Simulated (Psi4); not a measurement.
**Run report: BSiH₄O₂F (charge +1), single-point calculation**

BSiH₄O₂F, charge +1, multiplicity 2, computed with MP2/6-31G*, UHF (Psi4 1.11).

The run did not end well. The geometry is that of the parent species in another charge or spin state. The geometry comes from this level: PBE0-D4/def2-TZVP.

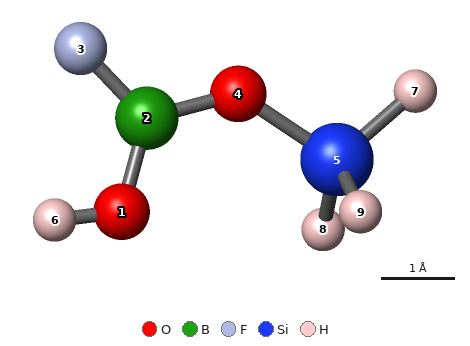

The structure (ball-and-stick view, seen at a tilt; atoms are numbered from 1 in the order of the input). Bond lengths as drawn: B–F 1.33 Å, B–O 1.35 to 1.36 Å, H–O 0.96 Å, H–Si 1.48 Å and O–Si 1.65 Å.

The input (input.in):
```
memory 2200 MB

molecule geom {
  1 2
  O
  B 1 R2
  F 2 R3 1 A3
  O 2 R4 3 A4 1 D4
  Si 4 R5 2 A5 3 D5
  H 1 R6 2 A6 3 D6
  H 5 R7 4 A7 2 D7
  H 5 R8 7 A8 4 D8
  H 5 R9 7 A9 8 D9

  R2 = 1.359197
  R3 = 1.334449
  A3 = 120.04275
  R4 = 1.34756
  A4 = 118.87028
  D4 = 179.99096
  R5 = 1.654927
  A5 = 131.9216
  D5 = 179.99385
  R6 = 0.95988
  A6 = 113.38885
  D6 = -0.01857
  R7 = 1.480479
  A7 = 106.41385
  D7 = -179.93199
  R8 = 1.483561
  A8 = 110.07506
  D8 = 119.35462
  R9 = 1.483596
  A9 = 110.07877
  D9 = 121.28219
  symmetry c1
  no_reorient
  no_com
}

set reference uhf
set puream true
set e_convergence 1e-09
set d_convergence 1e-06
set scf_type pk
set num_frozen_docc 9
set mp2_type conv
set maxiter 150
set damping_percentage 30
set guess sap

e_tot, wfn = energy("mp2/6-31G*", return_wfn=True)
```

Machine: 1 thread of AMD EPYC (Zen 5), 32 GiB of memory available, shared host.

Command:
```bash
psi4 input.in input.out -n 1
```

The program's output:
```
Psi4 1.11 release

   => Loading Basis Set <=

    Name: 6-31G*
    Role: ORBITAL
    Keyword: BASIS

         ---------------------------------------------------------
                                   SCF
                              UHF Reference
                        1 Threads,   2098 MiB Core
         ---------------------------------------------------------

  ==> Geometry <==

    Molecular point group: c1
    Full point group: C1

    Geometry (in Angstrom), charge = 1, multiplicity = 2:

       Center              X                  Y                   Z               Mass
    ------------   -----------------  -----------------  -----------------  -----------------
         O            0.000065702746    -0.870898580545    -1.428723094310    15.994914619570
         B            0.000065702746    -0.870898580545    -0.069526094310    11.009305360000
         F            0.000065702746    -2.026067157910     0.598560495490    18.998403162730
         O           -0.000120487422     0.283130950167     0.626271118373    15.994914619570
         SI          -0.000047280510     1.865817870083     0.142654034828    27.976926534650
         H            0.000351244322    -1.751907013604    -1.809765970828     1.007825032230
         H            0.001336809916     2.680906676123     1.378553056595     1.007825032230
         H           -1.215192268437     2.156078098329    -0.657424023199     1.007825032230
         H            1.213729898929     2.155388121966    -0.659811614975     1.007825032230

  Running in c1 symmetry.

  Rotational constants: A =      0.30896  B =      0.07639  C =      0.06260 [cm^-1]
  Rotational constants: A =   9262.27626  B =   2290.13969  C =   1876.68558 [MHz]
  Nuclear repulsion =  222.106215647762497

  Charge       = 1
  Multiplicity = 2
  Electrons    = 47
  Nalpha       = 24
  Nbeta        = 23

  ==> Algorithm <==

  SCF Algorithm Type is PK.
  DIIS enabled.
  MOM disabled.
  Fractional occupation disabled.
  Guess Type is SAP.
  Energy threshold   = 1.00e-09
  Density threshold  = 1.00e-06
  Integral threshold = 1.00e-12

  ==> Primary Basis <==

  Basis Set: 6-31G*
    Blend: 6-31G*
    Number of shells: 40
    Number of basis functions: 82
    Number of Cartesian functions: 87
    Spherical Harmonics?: true
    Max angular momentum: 2

  ==> Integral Setup <==

  Using in-core PK algorithm.
   Calculation information:
      Number of atoms:                   9
      Number of AO shells:              40
      Number of primitives:            103
      Number of atomic orbitals:        87
      Number of basis functions:        82

      Integral cutoff                 1.00e-12
      Number of threads:                 1

  Performing in-core PK
  Using 11583812 doubles for integral storage.
  We computed 296329 shell quartets total.
  Whereas there are 336610 unique shell quartets.

  ==> DiskJK: Disk-Based J/K Matrices <==

    J tasked:                  Yes
    K tasked:                  Yes
    wK tasked:                  No
    Memory [MiB]:             1573
    Schwarz Cutoff:          1E-12

  Minimum eigenvalue in the overlap matrix is 1.2327199938E-02.
  Reciprocal condition number of the overlap matrix is 2.8454145911E-03.
    Using symmetric orthogonalization.

  ==> Pre-Iterations <==

  ==> SAP guess <==

   => Molecular Quadrature <=

    Radial Scheme          =       TREUTLER
    Pruning Scheme         =           NONE
    Nuclear Scheme         =       TREUTLER

    Blocking Scheme        =         OCTREE
    BS radius alpha        =              1
    Pruning alpha          =              1
    Radial Points          =             75
    Spherical Points       =            302
    Total Points           =         194425
    Total Blocks           =           1486
    Max Points             =            256
    Max Functions          =             80
    Weights Tolerance      =       1.00E-15

   -------------------------------------------------------
    Irrep   Nso     Nmo     Nalpha   Nbeta   Ndocc  Nsocc
   -------------------------------------------------------
     A         82      82      24      23      23       1
   -------------------------------------------------------
    Total      82      82      24      23      23       1
   -------------------------------------------------------

  ==> Iterations <==

                        Total Energy        Delta E     RMS |[F,P]|

   @UHF iter   1:  -563.97001976814477   -5.63970e+02   1.68790e-02 ADIIS/DIIS
   @UHF iter   2:  -564.42023157904850   -4.50212e-01   1.26300e-02 ADIIS/DIIS/DAMP=30%
   @UHF iter   3:  -563.57001503198694    8.50217e-01   1.96636e-03 ADIIS/DIIS/DAMP=30%
   @UHF iter   4:  -564.72764036608692   -1.15763e+00   2.09722e-03 ADIIS/DIIS/DAMP=30%
   @UHF iter   5:  -564.74842073398827   -2.07804e-02   8.67323e-04 ADIIS/DIIS/DAMP=30%
   @UHF iter   6:  -564.80057450782760   -5.21538e-02   3.39613e-04 ADIIS/DIIS/DAMP=30%
   @UHF iter   7:  -564.84173372466194   -4.11592e-02   1.52497e-04 ADIIS/DIIS/DAMP=30%
   @UHF iter   8:  -564.85869409148017   -1.69604e-02   7.32888e-05 DIIS/DAMP=30%
   @UHF iter   9:  -564.86102653440503   -2.33244e-03   3.92442e-05 DIIS/DAMP=30%
   @UHF iter  10:  -564.86442732140154   -3.40079e-03   2.65346e-05 DIIS/DAMP=30%
[... 130 lines of further cycles ...]
   @UHF iter 141:  -564.86698202277944   -6.44147e-05   7.32382e-06 DIIS/DAMP=30%
   @UHF iter 142:  -564.86680301253057    1.79010e-04   8.62591e-06 DIIS/DAMP=30%
   @UHF iter 143:  -564.86671128829289    9.17242e-05   7.78205e-06 DIIS/DAMP=30%
   @UHF iter 144:  -564.86676396476491   -5.26765e-05   8.16027e-06 DIIS/DAMP=30%
   @UHF iter 145:  -564.86683542909964   -7.14643e-05   8.13023e-06 DIIS/DAMP=30%
   @UHF iter 146:  -564.86680378529638    3.16438e-05   8.25838e-06 DIIS/DAMP=30%
   @UHF iter 147:  -564.86689036113512   -8.65758e-05   1.14807e-05 DIIS/DAMP=30%
   @UHF iter 148:  -564.86719070779463   -3.00347e-04   1.01902e-05 DIIS/DAMP=30%
   @UHF iter 149:  -564.86688744674404    3.03261e-04   1.04152e-05 DIIS/DAMP=30%
   @UHF iter 150:  -564.86659676072145    2.90686e-04   1.08099e-05 DIIS/DAMP=30%

PsiException: Could not converge SCF iterations in 150 iterations.

  Failed to converge.

psi4.driver.p4util.exceptions.SCFConvergenceError: Could not converge SCF iterations in 150 iterations.

Printing out the relevant lines from the Psithon --> Python processed input file:
    core.set_global_option("NUM_FROZEN_DOCC", 9)
    core.set_global_option("MP2_TYPE", "conv")
    core.set_global_option("MAXITER", 150)
    core.set_global_option("DAMPING_PERCENTAGE", 30)
    core.set_global_option("GUESS", "sap")
--> e_tot, wfn = energy("mp2/6-31G*", return_wfn=True)

!-------------------------------------------------------!
!                                                       !
!  Could not converge SCF iterations in 150 iterations. !
!                                                       !
!-------------------------------------------------------!

    Psi4 run time: 0:00:03.94
```

Outcome:

```csv
quantity,value
outcome,not converged
wall time,4.8 s
peak memory,0.28 GiB
```

Diagnosis:

The run did not converge: “Could not converge SCF iterations in 150 iterations.” Its last values are not results.
